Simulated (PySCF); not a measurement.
## C3H8FNSi: excited-state calculation

System: C3H8FNSi.
Method: TDA B97-D/pcseg-1, vertical, gas phase, core orbitals frozen in the response (PySCF 2.14.0).

The geometry comes from this level: GFN2-xTB. It belongs to a series of runs on one base structure; here: B97-D/pcseg-1; 3 states, TDA; guess huckel; conv 1e-08.

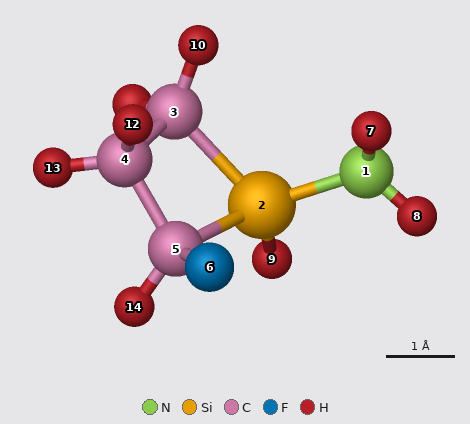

Fig. 1: The structure as given in the input (ball-and-stick view, seen at a tilt; atoms are numbered from 1 in the order of the input). Bond lengths as drawn: C–C 1.54 Å, C–F 1.39 Å, C–H 1.09 Å, C–Si 1.91 to 1.94 Å, H–N 1.01 Å, H–Si 1.46 Å and N–Si 1.72 Å.

## Key numbers

```json
{"quantity": "outcome", "value": "converged"}
{"quantity": "total energy", "value": "−562.956326 hartree"}
{"quantity": "HOMO", "value": "−5.62 eV"}
{"quantity": "LUMO", "value": "−0.28 eV"}
{"quantity": "dipole moment", "value": "0.94 D"}
{"quantity": "mean polarisability", "value": "60.92 a.u."}
{"quantity": "lowest singlet excitation", "value": "5.53 eV"}
{"quantity": "hardware", "value": "1 CPU thread, shared host"}
{"quantity": "wall time", "value": "35 s"}
{"quantity": "peak memory", "value": "0.52 GiB"}
```

Settings chosen away from the usual ones: B97-D/pcseg-1; 3 states, TDA; guess huckel; conv 1e-08.

## The input
```
{"job": {"kind": "uv", "xc": "B97-D", "basis": "pcseg-1", "nstates": 3, "ntriplets": 2, "tda": true, "scf": {"guess": "huckel", "conv": 1e-08}}, "charge": 0, "multiplicity": 1}
N      2.011205     0.578682     0.851524
Si     0.849889     0.512450    -0.411513
C     -0.910766     0.975670     0.166786
C     -1.418120    -0.469248    -0.027247
C     -0.186322    -1.106608    -0.691936
F      0.249799    -2.237302    -0.006345
H      1.749303     0.240569     1.765187
H      2.965941     0.326187     0.654151
H      1.439954     1.106975    -1.604786
H     -1.016721     1.335820     1.187143
H     -1.431190     1.681128    -0.476433
H     -1.616932    -0.960793     0.924124
H     -2.316357    -0.535165    -0.639243
H     -0.370361    -1.448836    -1.713577
```

The first line tells a small driver script what to run in PySCF; the rest is the geometry in Å.

Launched with:
```bash
OMP_NUM_THREADS=1 python <driver script> task.json out
```

## What the program printed
```
final grid: 111128 points
cycle   1  E = -551.4081678274  dE =  9.415e+00  |g| = 6.524e+00  |ddm| = 7.805e+00
cycle   2  E = -511.3647240143  dE =  4.004e+01  |g| = 9.176e+00  |ddm| = 2.693e+01
cycle   3  E = -555.7665772449  dE = -4.440e+01  |g| = 4.046e+00  |ddm| = 2.875e+01
cycle   4  E = -548.3315836348  dE =  7.435e+00  |g| = 5.265e+00  |ddm| = 1.598e+01
cycle   5  E = -562.7145430099  dE = -1.438e+01  |g| = 9.852e-01  |ddm| = 9.394e+00
cycle   6  E = -562.8125181855  dE = -9.798e-02  |g| = 7.555e-01  |ddm| = 1.398e+00
cycle   7  E = -562.9329024040  dE = -1.204e-01  |g| = 2.818e-01  |ddm| = 8.521e-01
cycle   8  E = -562.9504317198  dE = -1.753e-02  |g| = 1.546e-01  |ddm| = 5.069e-01
cycle   9  E = -562.9550533823  dE = -4.622e-03  |g| = 7.412e-02  |ddm| = 2.073e-01
cycle  10  E = -562.9562772380  dE = -1.224e-03  |g| = 1.285e-02  |ddm| = 7.240e-02
cycle  11  E = -562.9563236567  dE = -4.642e-05  |g| = 2.890e-03  |ddm| = 2.041e-02
cycle  12  E = -562.9563257146  dE = -2.058e-06  |g| = 1.394e-03  |ddm| = 6.062e-03
cycle  13  E = -562.9563262061  dE = -4.915e-07  |g| = 3.001e-04  |ddm| = 1.722e-03
cycle  14  E = -562.9563262298  dE = -2.370e-08  |g| = 7.432e-05  |ddm| = 5.009e-04
cycle  15  E = -562.9563262310  dE = -1.192e-09  |g| = 3.831e-05  |ddm| = 1.255e-04
converged SCF energy = -562.9563262310

Static polarisability (au): isotropic 60.920, principal 55.714 57.133 69.914

Singlet excitations
state   eV       nm        f      main configurations
  1   5.5296    224.2   0.01826   H->L 0.97
  2   6.3284    195.9   0.04042   H->L+1 0.81, H->L+3 0.08
  3   6.5670    188.8   0.00619   H->L+2 0.77, H->L+3 0.10, H-1->L 0.09

Triplet excitations (Tamm-Dancoff, eV): 5.1423 5.9136
```

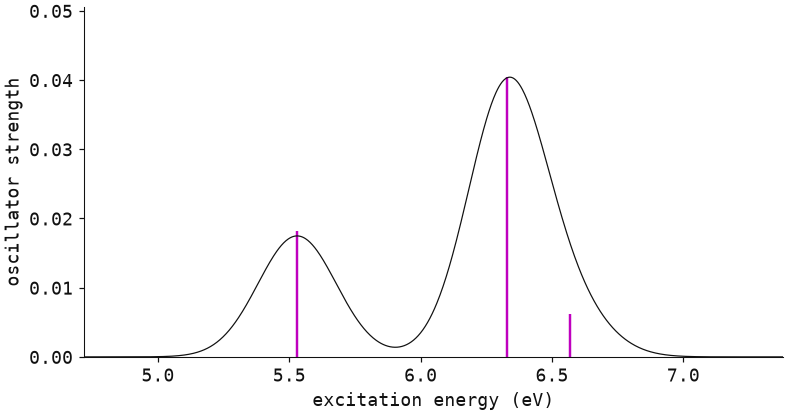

Fig. 2: Computed excitations as sticks (degenerate states added up, dark ones marked on the axis), with a Gaussian envelope of 0.35 eV full width at half maximum, scaled to the tallest. Of the 3 states the lowest lies at 5.53 eV (f = 0.018); the strongest line is at 6.33 eV, or 196 nm (f = 0.040).

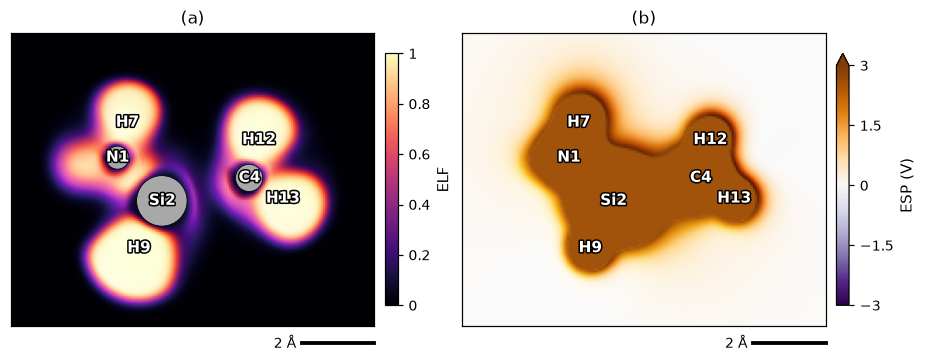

Fig. 3: (a) electron localisation function; (b) molecular electrostatic potential on the plane of atoms N1, Si2 and H9. Grey discs, where drawn, cover atomic cores. Atoms in the plane: N, Si, C and H. N–H (1.01 Å): the ELF climbs to about 1 towards the hydrogen, as it does in any bond to H; a covalent bond by its length. C–H (1.09 Å): the ELF climbs to about 1 towards the hydrogen (a covalent bond by its length). Si–H (1.46 Å): the ELF climbs to about 1 towards the hydrogen. The potential has no marked negative region in this plane.

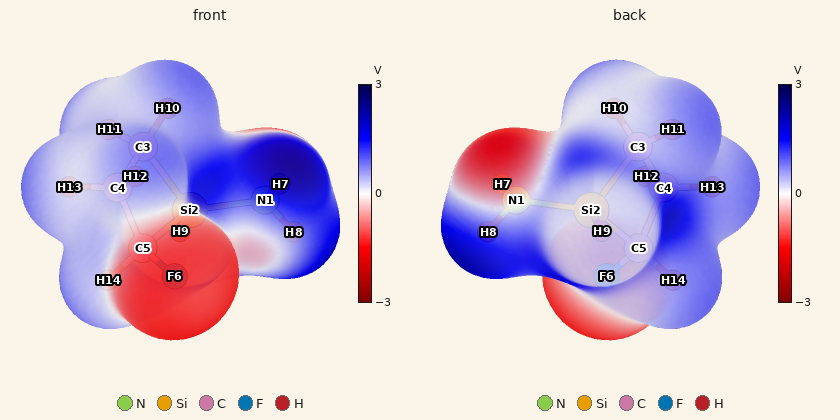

Fig. 4: The electrostatic potential painted on the density surface at 0.004 e/bohr³, seen at a tilt and from behind; the colour scale runs from red (negative) to blue (positive). A positive charge is drawn to the negative regions and a negative charge to the positive ones. Its dipole moment is 0.94 D.

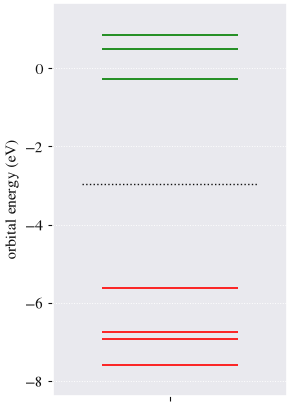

Fig. 5: Orbital energies near the frontier; the dotted line parts filled from empty levels, and levels within 0.02 eV of each other stand side by side. Highest filled −5.62 eV, lowest empty −0.28 eV, 5.34 eV apart.

Hardware used: one thread of Arm Neoverse N1. The machine was shared with other jobs.
